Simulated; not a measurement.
# Run report: Na, single-point calculation

The run: single-point calculation of Na (Im-3m, 2 atoms in the cell). Method and program: DFT, PBE, plane waves, PAW, no spin polarisation.

Figures and captions count atoms from 1; the log counts them from 0 in places.

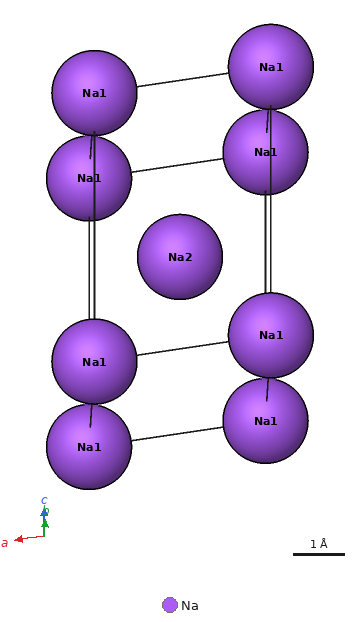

The structure as given in the input (spheres-only view of the cell of the calculation, seen at an oblique angle; atoms are numbered from 1 in the order of the input).

Input file
```yaml
crystal:
  lattice:
    - [-2.0985628867, 2.0985628867, 2.0985628867]
    - [2.0985628867, -2.0985628867, 2.0985628867]
    - [4.1971257734, 4.1971257734, 0.0]
  atoms:
    - { symbol: Na, position: [0.0, 0.0, 0.0] }
    - { symbol: Na, position: [0.5, 0.5, 0.5] }
kpoints:
  mp_grid: { grid: [10, 10, 6] }
scf:
  occupations: { method: fermi_dirac, width: 0.05 }
hamiltonian:
  xc: pbe
  pseudopotentials: { kind: paw }
output:
  forces: true
  stress: true
  eigenvalues: true
basis:
  ecutrho_ratio: 9
```

Run as:
```bash
dft run input.yaml --threads 2 --pin off --max-ram 4096MiB --backend cpu --events-out ev --progress --plain --runs-dir out
```

Output
```
Engine: dft, x86_64-unknown-linux-gnu
Pseudopotentials: kind: paw
Pseudopotential: Na, paw, valence charge 9, recommended cutoff 420 eV (normal), Na.paw
Functional definition: PBE
  parameter kappa = 0.804
  parameter beta = 0.06672455060314922
  exchange = pbe_x(kappa = kappa, mu = beta*pi^2/3)
  correlation = pbe_c(beta = beta)
Crystal: 2 atoms, lattice volume = 73.936 Å³
Basis set: ecut = 420 eV, 1409 PW (Γ), exchange–correlation on 80×80×120 points (8 copies of the dense FFT grid, shifted against one another)
Bands: 13, of which v1, the nominal top of the filled ones, is band 9 counted from 1 (8 counted from 0)
Symmetry: 16 space group operations
Space group: Im-3m (ITA 229), of the structure as read, at distance tolerance 4.2e-5 Å
k-points: 124 of 600
Non-local potential: Na, projectors of the file, l = 0: 3, l = 1: 2, l = 2: 1
PAW form: soft (Blöchl's): semilocal exchange-correlation on the pseudo side does not see the compensation charge
PAW one-centre angular grid: Na, 110 points (default); XC on 64 Gauss nodes
Initial density: superposition of atomic densities (neutral atoms: chi_scale 0, normalization atom), corrected by the library's trained network
Initial wavefunctions: pseudopotential atomic-orbital guess
Functional: x = pbe(κ = 0.804, μ = 0.2195149727645171), c = pbe(β = 0.06672455060314922)
SCF iter   1: F=—  HF=-2972.831203 eV  |F-HF|=—  |Δ(HF+E_count)|=         —  Δρ=5.26e-4  dr2=9.55e-5  ethr=1.77e-3  ⟨swp⟩=4.3  Hψ=8165  notcnv=0
preconditioner: auto → Kerker (q_TF=auto, 2.156 Å⁻¹)  [metal: Δε(μ)=0.016 eV  Ē_g=4.809 eV  σ=0.050 eV  W_gap=0.08  n_scr=18 (ndim 8)  ℏωp=6.1 eV  f_vac=0.000  D(μ)=1.13/eV (n_scr^D=2)]
SCF iter   2: F=—  HF=-2972.830608 eV  |F-HF|=—  |Δ(HF+E_count)|=   5.94e-4  Δρ=1.83e-4  dr2=1.62e-5  ethr=5.31e-7  ⟨swp⟩=2.1  Hψ=3720  notcnv=0
SCF iter   3: F=—  HF=-2972.830638 eV  |F-HF|=—  |Δ(HF+E_count)|=   2.96e-5  Δρ=9.26e-5  dr2=6.47e-6  ethr=9.01e-8  ⟨swp⟩=2.0  Hψ=2431  notcnv=0
SCF iter   4: F=—  HF=-2972.830652 eV  |F-HF|=—  |Δ(HF+E_count)|=   1.37e-5  Δρ=3.91e-5  dr2=9.14e-7  ethr=3.59e-8  ⟨swp⟩=2.8  Hψ=2687  notcnv=0
iter 5 did not close the SCF: its close was put off for the readings that it lacked (scf_convergence_deferred on its scf_iter line)
SCF iter   5: F=-2972.830652 eV  HF=-2972.830652 eV  |F-HF|=1.17e-7  |Δ(HF+E_count)|=   1.32e-7  Δρ=1.45e-5  dr2=7.39e-8  ethr=5.08e-9  ⟨swp⟩=2.0  Hψ=2728  notcnv=0
SCF iter   6: F=-2972.830652 eV  HF=-2972.830652 eV  |F-HF|=1.35e-8  |Δ(HF+E_count)|=   5.33e-8  Δρ=5.14e-6  dr2=8.80e-9  ethr=4.11e-10  ⟨swp⟩=2.6  Hψ=6005  notcnv=0
SCF 1 converged in 6 iterations: F = -2972.830652 eV  dr2 = 8.80e-9
  greatest PAW one-centre occupation: 0.999 electrons in one spin orbital (limit 2), on the Na atom at site 1 (counted from 0), in its partial waves of l = 0
SCF converged after 6 iterations
Free energy (F): -2972.830652 eV
Harris-Foulkes:  -2972.830652 eV  (|F-HF|=1.35e-8)
Internal energy: -2972.821449 eV  (E = F + TS)
E sigma→0 (E₀):  -2972.826050 eV
Entropy (-TS):   -0.009203 eV (-4.602 meV/atom)
Fermi energy:    1.736439 eV
--- Per-component energies (eV) ---
  E_band       = -481.977819
  E_kinetic    = 240.344462
  E_local      = -2883.874164  (includes V_loc(G=0)·N_el)
  E_nonlocal   = 230.216501
  E_hartree    = 1054.863619
  E_xc         = -76.711438
  E_vxc        = -98.563949  (∫ρ·V_xc dr)
  E_paw        = -526.326099  (= ΣΔE_a)
  E_vpaw       = -79.833489  (= ΣTr[D̂ρ^β])
  E_aug_tail   = 0.000001  (compensation charges beyond the density's cutoff)
  E_ewald      = -1011.334332
  E_smearing   = -0.009203  (= −TS)
  E_closure    = -0.000000  (closes the sum)
  Σ components = -2972.830652   (vs F -2972.830652, Δ=0.00e0)
--- Forces (eV/Å), atoms counted from 1 ---
  atom   1  Na     0.00000000     0.00000000    -0.00000000
  atom   2  Na     0.00000000     0.00000000    -0.00000000
  max |Σ_I F_I| component: 2.47e-29 eV/Å
--- Stress (GPa, compression-positive) ---
        0.038619      -0.049682       0.000000
       -0.049682       0.038619       0.000000
        0.000000      -0.000000      -0.057107
  P = ⅓ Tr σ = 0.0067 GPa (0.067 kbar)
--- Band table (eV; the first three rows and the last of 124) ---
  k-point 0: bands = ["-51.2433", "-51.2412", "-23.1831", "-23.1594", "-23.1472", "-23.1471", "-23.1470", "-23.1469", "-1.5287", "2.5076", "2.9740", "9.9703", "10.9242"]
  k-point 1: bands = ["-51.2431", "-51.2414", "-23.1807", "-23.1586", "-23.1496", "-23.1480", "-23.1470", "-23.1469", "-1.4063", "1.4466", "4.2412", "10.0865", "11.0140"]
  k-point 2: bands = ["-51.2427", "-51.2417", "-23.1741", "-23.1563", "-23.1562", "-23.1503", "-23.1470", "-23.1469", "-1.0408", "0.3962", "5.9105", "9.8220", "10.4346"]
  k-point 123: bands = ["-51.2404", "-51.2404", "-23.1780", "-23.1780", "-23.1663", "-23.1663", "-23.1602", "-23.1602", "3.4867", "3.4867", "4.0177", "4.0177", "7.5782"]
```

Results in brief

| quantity | value |
| --- | --- |
| outcome | converged |
| space group (tolerance 0.01 Å) | Im-3m (229) |
| electrons treated | 18 |
| free energy | −2972.8307 eV |
| Fermi energy | 1.736 eV |
| pressure | 0.01 GPa |
| largest force (length of the vector) | under 0.001 eV/Å |
| hardware | 2 threads of Intel Xeon (Granite Rapids), 192 GiB of memory available, shared host |
| wall time | 1.4 s (CPU time 2.6 s) |
| peak memory | 0.51 GiB |

Remarks

Settings chosen away from the usual ones: basis.ecutrho_ratio = 9.
